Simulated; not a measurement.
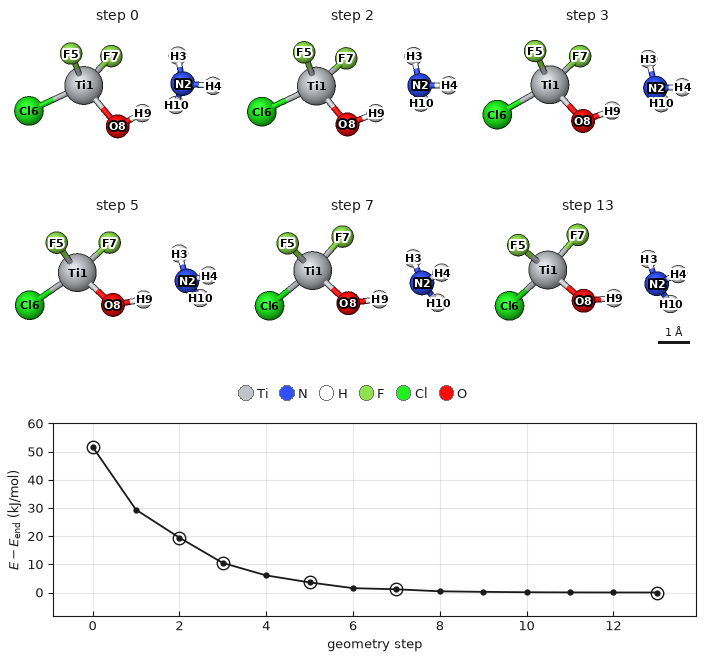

Frames of a relaxation of TiNH₄OClF₂, marked on the history of the run. Style: ball-and-stick. Shown at a tilt.

The run was meant to prepare an end point of a later path (reaction) calculation, from a guessed geometry; whether the relaxed structure still is that end point isn't judged here.

These are results of an electronic-structure code, RKS B3LYP-D4/def2-SVP, not measurements. (no spin polarisation; force threshold 0.03 eV/Å; at most 50 steps)

> What happens along the run?

The energy falls by 51.8 kJ/mol in 13 geometry steps. Largest force component: 2 eV/Å at the start, 0.016 eV/Å at the end. The largest move after the best rigid fit is that of H10, 0.88 Å. Largest moves by element: H 0.88 Å, F 0.76 Å, O 0.67 Å, N 0.47 Å, Cl 0.44 Å, Ti 0.35 Å. Some distances before and after: Ti1–N2 3.272 → 3.603 Å, Ti1–O8 1.841 → 1.726 Å, O8–H9 0.999 → 1.035 Å, Ti1–Cl6 2.194 → 2.219 Å. Among the angles between lasting bonds that change: Ti1–O8–H9 107.4° → 119.7°, F7–Ti1–O8 107.3° → 103.3°, F5–Ti1–F7 107.0° → 111.0°. Among other motions, groups turn about Ti1–O8 by about 70°. From step 0 to 2: H10 moves most (0.39 Å), energy −32.3 kJ/mol. From step 2 to 3: H9 moves most (0.20 Å), energy −8.99 kJ/mol. From step 3 to 5: H10 moves most (0.33 Å), energy −6.90 kJ/mol. From step 5 to 7: H3 moves most (0.25 Å), energy −2.46 kJ/mol. From step 7 to 13: Cl6 moves most (0.18 Å), energy −1.14 kJ/mol.

Time and hardware: the B3LYP-D4/def2-SVP relaxation behind this (10 atoms in its input) took 69 s (wall time) on 4 threads of Intel Xeon Platinum 8259CL (Skylake/Cascade Lake), with a peak memory of 0.38 GiB. Command: `dft run input.yaml --threads 4 --pin off --max-ram 5120MiB --backend cpu --events-out ev --progress --plain --runs-dir out`. The host was shared with other jobs. The program was a development build.
